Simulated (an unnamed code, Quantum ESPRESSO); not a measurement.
# Band offsets of the AlP/GaP(110) superlattice, 5 + 5 layers, a = 5.4 Å, part 5 of 7

How do the band edges meet in the AlP/GaP(110) superlattice, 5 + 5 layers, a = 5.4 Å?

Quantum ESPRESSO 7.5; plane-wave DFT, LDA, GBRV ultrasoft pseudopotentials; cross-check by the unnamed code with PAW datasets.

So far. Step 3 (SCF with pw.x of bulk AlP): The run needed 8 iterations to bring the estimated error under 1e-07 Ry.

### Step 11. Ground state of the superlattice

The superlattice gives the step of the mean potential between the two crystals; (110) layers are neutral, so no field builds up.

System of this step: AlP/GaP(110) superlattice, 5 + 5 layers, a = 5.4 Å. The cell holds 20 atoms: 5 Al, 10 P and 5 Ga. Cell: a = 5.400 Å, b = 3.818 Å, c = 19.092 Å, α = 90.0°, β = 90.0°, γ = 90.0°. Regions: AlP, 10 atoms (5 Al and 5 P); GaP, 10 atoms (5 Ga and 5 P). The structure's axis is c.

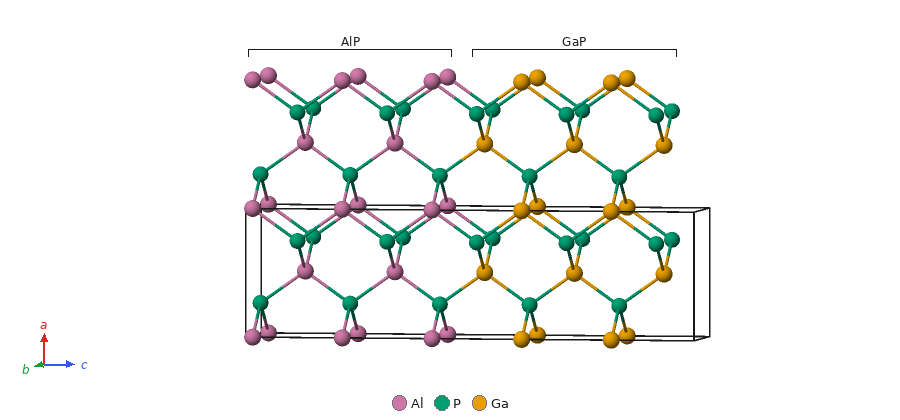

The cell of this step (aluminium pink, phosphorus teal, gallium orange). 2×1×1 cells are drawn. Some periodic images of atoms are drawn too.

The input, ab.in:

```
&control
  prefix = 'ab'
  outdir = './out'
  pseudo_dir = './pseudo'
  calculation = 'scf'
  tprnfor = .true.
/
&system
  ibrav = 0
  nat = 20
  ntyp = 3
  ecutwfc = 40
  ecutrho = 200
  occupations = 'smearing'
  smearing = 'fd'
  degauss = 0.002
/
&electrons
  conv_thr = 1e-07
  mixing_beta = 0.5
  electron_maxstep = 120
/
ATOMIC_SPECIES
  Al  26.9815  al_lda_v1.uspp.F.UPF
  P   30.9738  p_lda_v1.5.uspp.F.UPF
  Ga  69.7230  ga_lda_v1.4.uspp.F.UPF
CELL_PARAMETERS angstrom
  5.40000000000000 0.00000000000000 0.00000000000000
  0.00000000000000 3.81837661840000 0.00000000000000
  0.00000000000000 0.00000000000000 19.09188309200000
ATOMIC_POSITIONS crystal
  Al  0.000000000000 0.000000000000 0.000000000000
  P   0.250000000000 0.500000000000 0.000000000000
  Al  0.500000000000 0.500000000000 0.100000000000
  P   0.750000000000 0.000000000000 0.100000000000
  Al  0.000000000000 0.000000000000 0.200000000000
  P   0.250000000000 0.500000000000 0.200000000000
  Al  0.500000000000 0.500000000000 0.300000000000
  P   0.750000000000 0.000000000000 0.300000000000
  Al  0.000000000000 0.000000000000 0.400000000000
  P   0.250000000000 0.500000000000 0.400000000000
  Ga  0.500000000000 0.500000000000 0.500000000000
  P   0.750000000000 0.000000000000 0.500000000000
  Ga  0.000000000000 0.000000000000 0.600000000000
  P   0.250000000000 0.500000000000 0.600000000000
  Ga  0.500000000000 0.500000000000 0.700000000000
  P   0.750000000000 0.000000000000 0.700000000000
  Ga  0.000000000000 0.000000000000 0.800000000000
  P   0.250000000000 0.500000000000 0.800000000000
  Ga  0.500000000000 0.500000000000 0.900000000000
  P   0.750000000000 0.000000000000 0.900000000000
K_POINTS automatic
  6 8 1 0 0 0
```

Command:

```bash
> OMP_NUM_THREADS=1 mpirun -n 4 pw.x -nk 2 -in ab.in > ab.out
```

Log:

```text
[banner, memory and clock lines left out]
Program PWSCF v.7.5 starts

          URL

     Message from routine setup:
     using ibrav=0 with symmetry is DISCOURAGED, use correct ibrav instead

     bravais-lattice index     =            0
     lattice parameter (alat)  =      10.2045  a.u.
     unit-cell volume          =    2656.5494 (a.u.)^3
     number of atoms/cell      =           20
     number of atomic types    =            3
     number of electrons       =       160.00
     number of Kohn-Sham states=           96
     kinetic-energy cutoff     =      40.0000  Ry
     charge density cutoff     =     200.0000  Ry
     scf convergence threshold =      1.0E-07
     mixing beta               =       0.5000
     number of iterations used =            8  plain     mixing
     Exchange-correlation=  SLA  PZ   NOGX NOGC
                           (   1   1   0   0   0   0   0)

     celldm(1)=  10.204521  celldm(2)=   0.000000  celldm(3)=   0.000000
     celldm(4)=   0.000000  celldm(5)=   0.000000  celldm(6)=   0.000000

     crystal axes: (cart. coord. in units of alat)
               a(1) = (   1.000000   0.000000   0.000000 )
               a(2) = (   0.000000   0.707107   0.000000 )
               a(3) = (   0.000000   0.000000   3.535534 )

     reciprocal axes: (cart. coord. in units 2 pi/alat)
               b(1) = (  1.000000  0.000000  0.000000 )
               b(2) = (  0.000000  1.414214  0.000000 )
               b(3) = (  0.000000  0.000000  0.282843 )

     PseudoPot. # 1 for Al read from file:
     ./pseudo/al_lda_v1.uspp.F.UPF
     Pseudo is Ultrasoft + core correction, Zval =  3.0
     Generated by new atomic code, or converted to UPF format
     Using radial grid of  893 points,  3 beta functions with:
                l(1) =   0
                l(2) =   1
                l(3) =   2
     Q(r) pseudized with  8 coefficients,  rinner =    0.900   0.900   0.900
                                                       0.900   0.900

     PseudoPot. # 2 for P  read from file:
     ./pseudo/p_lda_v1.5.uspp.F.UPF
     Pseudo is Ultrasoft + core correction, Zval =  5.0
     Generated by new atomic code, or converted to UPF format
     Using radial grid of  903 points,  6 beta functions with:
                l(1) =   0
                l(2) =   0
                l(3) =   1
                l(4) =   1
                l(5) =   2
                l(6) =   2
     Q(r) pseudized with  8 coefficients,  rinner =    1.300   1.300   1.300
                                                       1.300   1.300

     PseudoPot. # 3 for Ga read from file:
     ./pseudo/ga_lda_v1.4.uspp.F.UPF
     Pseudo is Ultrasoft + core correction, Zval = 19.0
     Generated by new atomic code, or converted to UPF format
     Using radial grid of  871 points,  6 beta functions with:
                l(1) =   0
                l(2) =   0
                l(3) =   1
                l(4) =   1
                l(5) =   2
                l(6) =   2
     Q(r) pseudized with  8 coefficients,  rinner =    1.250   1.250   1.250
                                                       1.250   1.250

     atomic species   valence    mass     pseudopotential
     Al                3.00    26.98150     Al( 1.00)
     P                 5.00    30.97380     P ( 1.00)
     Ga               19.00    69.72300     Ga( 1.00)

      2 Sym. Ops. (no inversion) found

   Cartesian axes

     site n.     atom                  positions (alat units)
         1        Al     tau(   1) = (   0.0000000   0.0000000   0.0000000  )
         2        P      tau(   2) = (   0.2500000   0.3535534   0.0000000  )
         3        Al     tau(   3) = (   0.5000000   0.3535534   0.3535534  )
         4        P      tau(   4) = (   0.7500000   0.0000000   0.3535534  )
         5        Al     tau(   5) = (   0.0000000   0.0000000   0.7071068  )
         6        P      tau(   6) = (   0.2500000   0.3535534   0.7071068  )
         7        Al     tau(   7) = (   0.5000000   0.3535534   1.0606602  )
         8        P      tau(   8) = (   0.7500000   0.0000000   1.0606602  )
         9        Al     tau(   9) = (   0.0000000   0.0000000   1.4142136  )
        10        P      tau(  10) = (   0.2500000   0.3535534   1.4142136  )
        11        Ga     tau(  11) = (   0.5000000   0.3535534   1.7677670  )
        12        P      tau(  12) = (   0.7500000   0.0000000   1.7677670  )
        13        Ga     tau(  13) = (   0.0000000   0.0000000   2.1213203  )
        14        P      tau(  14) = (   0.2500000   0.3535534   2.1213203  )
        15        Ga     tau(  15) = (   0.5000000   0.3535534   2.4748737  )
        16        P      tau(  16) = (   0.7500000   0.0000000   2.4748737  )
        17        Ga     tau(  17) = (   0.0000000   0.0000000   2.8284271  )
        18        P      tau(  18) = (   0.2500000   0.3535534   2.8284271  )
        19        Ga     tau(  19) = (   0.5000000   0.3535534   3.1819805  )
        20        P      tau(  20) = (   0.7500000   0.0000000   3.1819805  )

     number of k points=    20  Fermi-Dirac smearing, width (Ry)=  0.0020
                       cart. coord. in units 2pi/alat
        k(    1) = (   0.0000000   0.0000000   0.0000000), wk =   0.0416667
        k(    2) = (   0.0000000   0.1767767   0.0000000), wk =   0.0833333
        k(    3) = (   0.0000000   0.3535534   0.0000000), wk =   0.0833333
        k(    4) = (   0.0000000   0.5303301   0.0000000), wk =   0.0833333
        k(    5) = (   0.0000000  -0.7071068   0.0000000), wk =   0.0416667
        k(    6) = (   0.1666667   0.0000000   0.0000000), wk =   0.0833333
        k(    7) = (   0.1666667   0.1767767   0.0000000), wk =   0.1666667
        k(    8) = (   0.1666667   0.3535534   0.0000000), wk =   0.1666667
        k(    9) = (   0.1666667   0.5303301   0.0000000), wk =   0.1666667
        k(   10) = (   0.1666667  -0.7071068   0.0000000), wk =   0.0833333
        k(   11) = (   0.3333333   0.0000000   0.0000000), wk =   0.0833333
        k(   12) = (   0.3333333   0.1767767   0.0000000), wk =   0.1666667
        k(   13) = (   0.3333333   0.3535534   0.0000000), wk =   0.1666667
        k(   14) = (   0.3333333   0.5303301   0.0000000), wk =   0.1666667
        k(   15) = (   0.3333333  -0.7071068   0.0000000), wk =   0.0833333
        k(   16) = (  -0.5000000   0.0000000   0.0000000), wk =   0.0416667
        k(   17) = (  -0.5000000   0.1767767   0.0000000), wk =   0.0833333
        k(   18) = (  -0.5000000   0.3535534   0.0000000), wk =   0.0833333
        k(   19) = (  -0.5000000   0.5303301   0.0000000), wk =   0.0833333
[...]
-8.0000  -7.9973  -7.9862  -7.9805  -7.9098  -7.9087  -7.8750  -7.8747
    -7.8668  -7.8642  -7.8533  -7.8529  -7.8419  -7.8418  -7.8272  -7.8249
    -7.8138  -7.8117  -7.8009  -7.7929  -7.7874  -7.7807  -7.7752  -7.7743
    -3.8349  -3.7717  -3.5998  -3.5445  -3.5234  -3.4759  -3.0576  -3.0495
    -2.9094  -2.8935   0.0683   0.1252   0.1788   0.1831   0.1995   0.8169
     0.8585   0.9859   1.0495   1.0925   2.9074   2.9380   2.9396   2.9685
     3.7688   3.7880   3.7968   3.8416   3.8471   3.8739   3.9002   3.9084
     4.8751   4.8832   4.8963   4.9189   4.9616   4.9684   5.4952   5.5043
     8.9588   9.1281   9.2372   9.2890   9.2954   9.4066   9.4540   9.4706
     9.5633   9.7223  10.7727  10.8487  10.9858  11.0139  11.0831  11.0959

          k =-0.5000 0.0000 0.0000 ( 11288 PWs)   bands (ev):

   -86.9947 -86.9945 -86.9927 -86.9925 -86.9916 -86.9913 -86.9654 -86.9651
   -86.9650 -86.9647 -86.9643 -86.9639 -86.9615 -86.9612 -86.9602  -7.9886
    -7.9832  -7.9759  -7.9712  -7.9693  -7.9077  -7.9041  -7.8910  -7.8907
    -7.8754  -7.8731  -7.8694  -7.8669  -7.8657  -7.8631  -7.8248  -7.8229
    -7.8062  -7.8060  -7.8015  -7.7883  -7.7881  -7.7794  -7.7775  -7.7741
    -4.8320  -4.7624  -4.5684  -4.4052  -4.3949  -4.3923  -3.9655  -3.8939
    -3.8115  -3.7709   0.2052   0.3016   0.5678   0.7010   1.9686   2.0275
     2.0819   2.2355   3.1037   3.2559   4.8428   4.8615   4.8871   4.8989
     4.9138   4.9454   4.9513   4.9776   5.0574   5.1244   5.1290   5.1589
     5.3151   5.3373   5.3959   5.4221   5.4366   5.4629   5.5113   5.5312
     8.5777   8.7583   8.8498   8.8676   8.9295   9.2324   9.5520   9.5662
     9.5809   9.6920  10.2878  10.2957  10.9275  10.9688  11.1312  11.1930

          k =-0.5000 0.1768 0.0000 ( 11342 PWs)   bands (ev):

   -86.9948 -86.9946 -86.9927 -86.9924 -86.9917 -86.9914 -86.9655 -86.9651
   -86.9651 -86.9647 -86.9644 -86.9640 -86.9616 -86.9612 -86.9603  -7.9892
    -7.9830  -7.9770  -7.9698  -7.9678  -7.9094  -7.9072  -7.8892  -7.8890
    -7.8724  -7.8719  -7.8682  -7.8666  -7.8643  -7.8637  -7.8225  -7.8216
    -7.8093  -7.8089  -7.7991  -7.7876  -7.7874  -7.7830  -7.7793  -7.7766
    -4.7159  -4.6463  -4.4563  -4.3036  -4.2923  -4.2859  -3.8580  -3.7957
    -3.7107  -3.6741   0.2758   0.3757   0.6507   0.7955   1.9336   1.9801
     2.0212   2.2131   2.6807   2.7932   4.0099   4.0350   4.0571   4.0813
     4.4370   4.4600   4.5240   4.5332   4.8431   4.8663   4.9864   5.0379
     5.3722   5.3944   5.4135   5.4260   5.5012   5.5080   5.5091   5.5398
     9.1688   9.3190   9.3711   9.3822   9.4903   9.7650  10.2116  10.2335
    10.2570  10.4495  10.7177  10.7377  10.8676  10.9313  10.9539  11.0230

          k =-0.5000 0.3536 0.0000 ( 11382 PWs)   bands (ev):

   -86.9949 -86.9947 -86.9927 -86.9924 -86.9918 -86.9915 -86.9656 -86.9652
   -86.9651 -86.9647 -86.9645 -86.9641 -86.9617 -86.9612 -86.9604  -7.9932
    -7.9861  -7.9825  -7.9720  -7.9692  -7.9125  -7.9110  -7.8843  -7.8831
    -7.8716  -7.8700  -7.8640  -7.8630  -7.8582  -7.8565  -7.8176  -7.8167
    -7.8159  -7.8157  -7.7929  -7.7908  -7.7859  -7.7845  -7.7830  -7.7818
    -4.3969  -4.3274  -4.1482  -4.0278  -4.0165  -3.9885  -3.5640  -3.5283
    -3.4321  -3.4078   0.4008   0.5047   0.7933   0.9901   1.3832   1.4714
     1.5740   1.8099   1.8222   1.8368   3.2258   3.2374   3.3087   3.3594
     3.4732   3.4905   3.4928   3.5195   4.8967   4.9021   4.9392   4.9480
     4.9800   4.9965   5.1809   5.2235   5.5091   5.5099   5.5300   5.5302
     9.3898   9.5152   9.7539   9.8060   9.8822  10.0053  10.0206  10.1097
    10.1728  10.1908  11.0397  11.0756  11.1587  11.1743  11.3783  11.4149

          k =-0.5000 0.5303 0.0000 ( 11352 PWs)   bands (ev):

   -86.9949 -86.9946 -86.9927 -86.9924 -86.9917 -86.9914 -86.9656 -86.9652
   -86.9650 -86.9647 -86.9644 -86.9641 -86.9617 -86.9611 -86.9603  -7.9998
    -7.9928  -7.9910  -7.9806  -7.9774  -7.9119  -7.9106  -7.8789  -7.8785
    -7.8702  -7.8682  -7.8610  -7.8603  -7.8469  -7.8458  -7.8227  -7.8214
    -7.8119  -7.8106  -7.7986  -7.7866  -7.7860  -7.7844  -7.7822  -7.7797
    -3.9937  -3.9260  -3.7590  -3.6848  -3.6660  -3.6195  -3.2057  -3.1962
    -3.0726  -3.0593   0.2782   0.3351   0.3961   0.4016   0.4268   0.9843
     1.0270   1.1406   1.1992   1.2288   2.6675   2.6794   2.7398   2.7457
     3.6369   3.6593   3.6770   3.7128   4.1406   4.1480   4.2076   4.2120
     5.2098   5.2195   5.2290   5.2571   5.3513   5.3682   5.4183   5.4419
     8.8751   9.0504   9.6446   9.8120   9.8648   9.9065  10.1000  10.1008
    10.3807  10.4238  10.9878  11.0334  11.1832  11.2618  11.2729  11.3760

          k =-0.5000-0.7071 0.0000 ( 11412 PWs)   bands (ev):

   -86.9949 -86.9947 -86.9928 -86.9925 -86.9918 -86.9915 -86.9656 -86.9652
   -86.9651 -86.9648 -86.9645 -86.9641 -86.9618 -86.9612 -86.9604  -8.0031
    -7.9962  -7.9952  -7.9852  -7.9823  -7.9111  -7.9100  -7.8776  -7.8754
    -7.8711  -7.8662  -7.8599  -7.8590  -7.8424  -7.8420  -7.8252  -7.8234
    -7.8090  -7.8081  -7.8014  -7.7877  -7.7874  -7.7806  -7.7802  -7.7769
    -3.7861  -3.7215  -3.5584  -3.5054  -3.4828  -3.4336  -3.0338  -3.0257
    -2.8791  -2.8637  -0.0632  -0.0309   0.0634   0.0713   0.0801   0.6176
     0.6897   0.8698   1.0512   1.1309   2.7435   2.7789   2.7816   2.8152
     3.6435   3.6534   3.7177   3.7381   3.8903   3.9384   3.9463   3.9863
     4.9653   4.9667   4.9938   5.0047   5.5158   5.5188   5.5311   5.5342
     8.5318   8.7261   9.7586   9.9513  10.0000  10.0944  10.3388  10.3952
    10.5946  10.6310  10.7029  10.7208  10.9261  11.0211  11.1462  11.1885

     the Fermi energy is     7.2418 ev

!    total energy              =   -2264.42617975 Ry
     estimated scf accuracy    <       0.00000007 Ry
     smearing contrib. (-TS)   =      -0.00000000 Ry
     internal energy E=F+TS    =   -2264.42617975 Ry

     The total energy is F=E-TS. E is the sum of the following terms:
     one-electron contribution =   -3675.80122359 Ry
     hartree contribution      =    1894.69887982 Ry
     xc contribution           =    -319.66829039 Ry
     ewald contribution        =    -163.65554559 Ry

     convergence has been achieved in  22 iterations

     Forces acting on atoms (cartesian axes, Ry/au):

     atom    1 type  1   force =     0.00046189    0.00000000   -0.00127934
     atom    2 type  2   force =     0.00091308    0.00000000   -0.00263310
     atom    3 type  1   force =     0.00004911    0.00000000   -0.00052440
     atom    4 type  2   force =     0.00007683    0.00000000    0.00003665
     atom    5 type  1   force =     0.00001629    0.00000000    0.00000440
     atom    6 type  2   force =    -0.00032571    0.00000000    0.00001598
     atom    7 type  1   force =     0.00004331    0.00000000    0.00053536
     atom    8 type  2   force =     0.00007616    0.00000000   -0.00002882
     atom    9 type  1   force =     0.00046339    0.00000000    0.00129131
     atom   10 type  2   force =     0.00091577    0.00000000    0.00263027
     atom   11 type  3   force =     0.00021943    0.00000000    0.00245614
     atom   12 type  2   force =    -0.00144221    0.00000000    0.00294187
     atom   13 type  3   force =    -0.00016882    0.00000000    0.00102035
     atom   14 type  2   force =    -0.00013184    0.00000000   -0.00005046
     atom   15 type  3   force =    -0.00008866    0.00000000    0.00021653
     atom   16 type  2   force =     0.00044400    0.00000000    0.00000321
     atom   17 type  3   force =    -0.00021348    0.00000000   -0.00104045
     atom   18 type  2   force =    -0.00013391    0.00000000    0.00006723
     atom   19 type  3   force =     0.00026372    0.00000000   -0.00274026
     atom   20 type  2   force =    -0.00143837    0.00000000   -0.00292249

     Total force =     0.007579     Total SCF correction =     0.001498
     SCF correction compared to forces is large: reduce conv_thr to get better values

     XML data file, charge density, pseudopotentials, collected wavefunctions

```

Read from the output:

```
free energy  : -30809.0877 eV
Fermi energy : 7.242 eV
```

The run needed 22 iterations to bring the estimated error under 1e-07 Ry; the largest force on any atom, held or free, is 0.08 eV/Å.

### Step 12. Electrostatic potential of the superlattice

The input, ab.pot.in:

```
&inputpp
  prefix = 'ab'
  outdir = './out'
  filplot = 'ab.pot.dat'
  plot_num = 11
/
```

Command:

```bash
> OMP_NUM_THREADS=1 mpirun -n 4 pp.x -in ab.pot.in > ab.pot.out
```

Log:

```text
[banner, memory and clock lines left out]
Program POST-PROC v.7.5 starts

          URL

     ./out/ab.save/

     IMPORTANT: XC functional enforced from input :
     Exchange-correlation= PZ
                           (   1   1   0   0   0   0   0)
     Any further DFT definition will be discarded
     Please, verify this is what you really want

     Calling punch_plot, plot_num =  11
     Writing data to file  ab.pot.dat
     Message from routine chdens:
     namelist plot not found or invalid, exiting
```

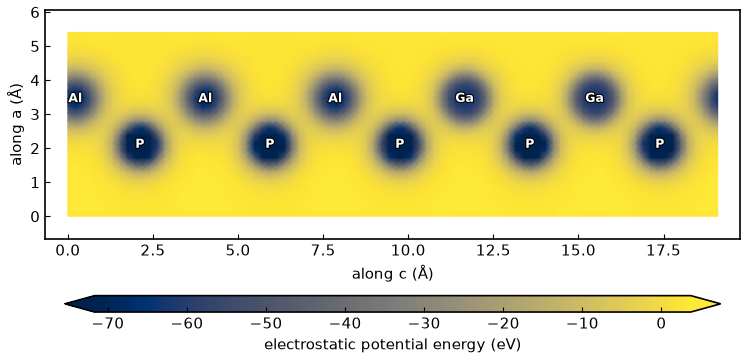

Electrostatic potential energy in the ca plane at fractional y = 0.000, with atoms of Al and P and Ga within 0.2 Å of it. With pseudopotentials it is smooth inside the atoms' cores, unlike the true potential. The map starts off the cell's origin, so that atoms lie inside it.

### Step 13. Planar and running averages of the superlattice

The input, ab.avg.in:

```
1
ab.pot.dat
1.0
200
3
7.2156860495
```

Command:

```bash
> OMP_NUM_THREADS=1 average.x < ab.avg.in > ab.avg.out
```

Log:

```text
[banner, memory and clock lines left out]
Program AVERAGE v.7.5 starts

          URL

     Reading header from file  ab.pot.dat
     Reading data from file  ab.pot.dat
     Output written to file avg.dat

[...]
```

Read from the output:

| Property | Result |
| --- | --- |
| average.x's running mean in the AlP layers, on the run's own zero | 2.104 eV |
| slope of the running mean in the AlP layers | 3.03e-4 eV/Å |
| mean potential by an exact Fourier window in the AlP layers, on the run's own zero | 2.104 eV |
| average.x's running mean in the GaP layers, on the run's own zero | 1.985 eV |
| slope of the running mean in the GaP layers | -1.19e-4 eV/Å |
| mean potential by an exact Fourier window in the GaP layers, on the run's own zero | 1.985 eV |

Electrostatic potential energy of an electron; zero at the Fermi level; window 3.8184 Å. The potential energy, running mean by z:

| z (Å) | potential energy, running mean (eV) |
| --- | --- |
| 0 | -5.16 |
| 1 | -5.12 |
| 2 | -5.14 |
| 3 | -5.14 |
| 4 | -5.14 |
| 5 | -5.14 |
| 6 | -5.13 |
| 7 | -5.11 |
| 8 | -5.19 |
| 9 | -5.18 |
| 10 | -5.26 |
| 11 | -5.26 |
| 12 | -5.26 |
| 13 | -5.26 |
| 14 | -5.26 |
| 15 | -5.26 |
| 16 | -5.26 |
| 17 | -5.24 |
| 18 | -5.18 |

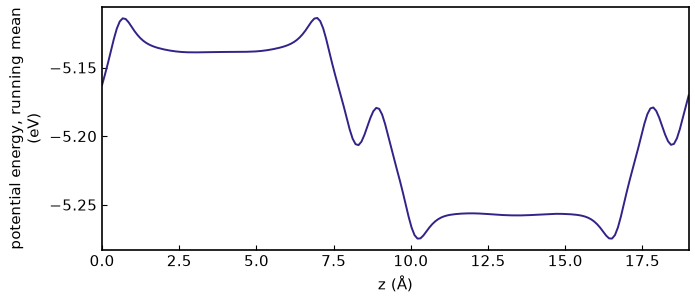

Potential energy, running mean, plotted against z.

[end of part 5 of 7]

[Logs are printed without paths, hosts, clocks, repeated set-up lines and the standing remarks that a program may print on its own settings, such as how far it seeks lower states.]

[Hosts, paths, dates, database ids (printed as entryN), source tags and the programs' standing remarks are cut or masked in the printed files.]

[Maps of the electrostatic potential energy from the unnamed code leave out the sawtooth potential of an applied field or a dipole correction, so their vacuum need not be flat; planar profiles and work functions include it.]
